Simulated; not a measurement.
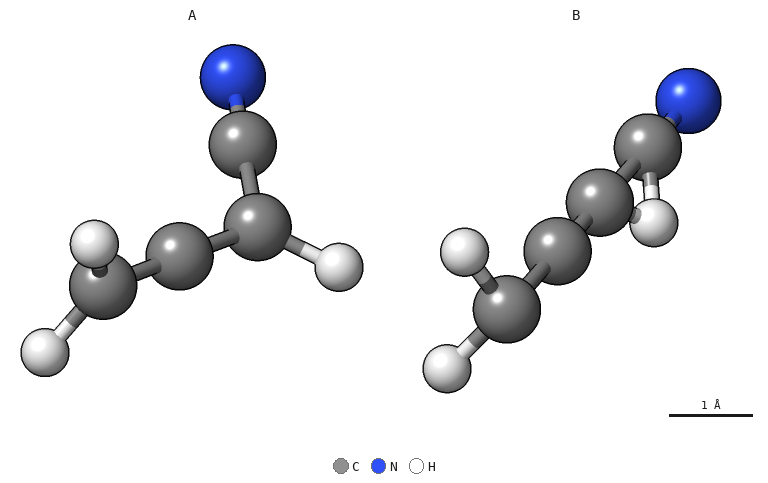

Two geometries of C4H3N, drawn at one scale. One is the start of a relaxation, the other its converged end. Style: ball-and-stick. Shown from a free direction.

Level of theory: RKS PBE-D4/def2-SVP. (force threshold 0.03 eV/Å; at most 250 steps)

**Which geometry has the lower energy?**

Structure A is the relaxed one. The energy falls by 7.399 eV in 12 geometry steps. Largest force component: 16 eV/Å at the start, 0.017 eV/Å at the end. The atom that moves furthest after the best rigid fit is an H atom (1.13 Å). By element the largest moves are H 1.13 Å, N 0.92 Å, C 0.59 Å. Among the contacts that change: C–H 1.060 → 2.168 Å, C–H 0.866 → 1.107 Å, C–C 1.443 → 1.310 Å, C–C 1.205 → 1.329 Å. Bonds break, among them: C–H (1.06 → 2.17 Å). Among the angles between lasting bonds that change: C–C–H 50.9° → 116.8°, C–C–C 180.0° → 123.4°, C–C–H 110.6° → 121.3°.

Timing: the run behind this (8 atoms in its input) needed 26 s on 2 threads of Intel Xeon Platinum 8259CL. The command was `dft run in.yaml --threads 2 --pin off --events-out ev --progress --plain --max-ram 4352MiB`. The host was shared, so the time is rough. The program was a development build.
